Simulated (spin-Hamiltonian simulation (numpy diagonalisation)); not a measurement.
# Muon spin polarisation beside ¹H nuclei

Without an applied field, a muon's spin precesses in the fields of nearby nuclear moments. The curve is computed for a muon at rest with two ¹H nuclei 1.64 Å away that it sees at an angle of 109°, averaged over a powder.

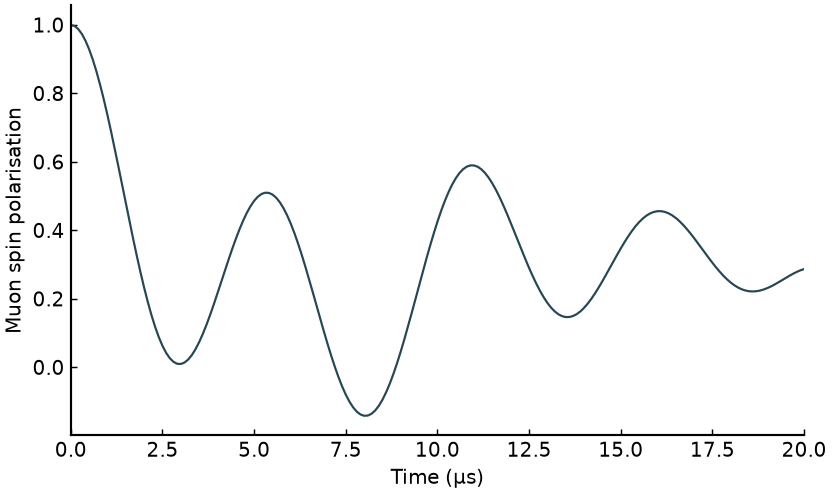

The polarisation first falls to 0.01 at 3.0 µs. The beat pattern contains several frequencies, the strongest near 0.19 and 0.17 MHz. They scale with the dipolar frequency (μ₀/4π) h γ_μ γ_n / r³, 0.086 MHz for the ¹H nuclei, and so with 1/r³: with all distances 1 % longer the oscillation would be about 3 % slower.
